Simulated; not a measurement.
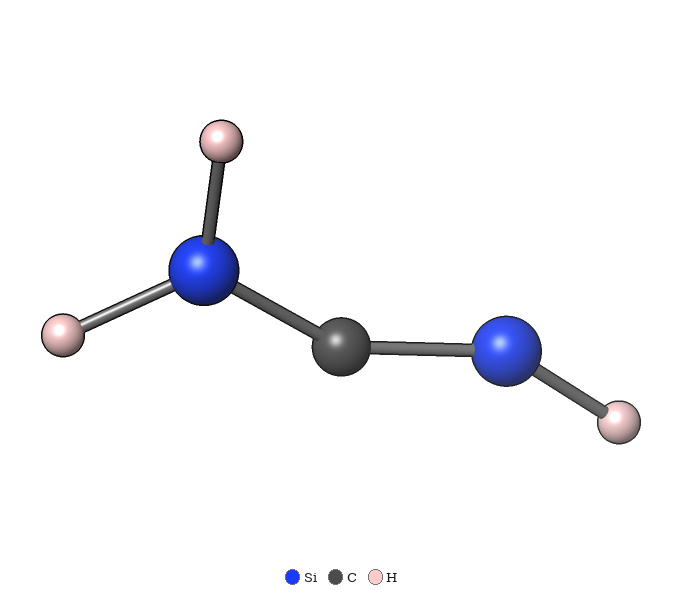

The species has charge +1 and is a spin singlet. The geometry was computed by an optimisation with PBE0-D4/def2-TZVP. No frequency run is at hand to confirm it as a minimum. Properties computed with RKS PBE0-D4/def2-TZVPP.

Computed properties:

The species is CH₃Si₂⁺.
- HOMO energy (Kohn–Sham orbital): −12.73 eV
- LUMO energy (Kohn–Sham orbital): −8.28 eV
- HOMO–LUMO gap: 4.45 eV

A run of the PBE0-D4/def2-TZVPP calculation behind this (6 atoms in its input) needed 1.5 s of wall time on 2 threads of Arm Neoverse V2. The host was shared, so the time is rough. The program was a development build.
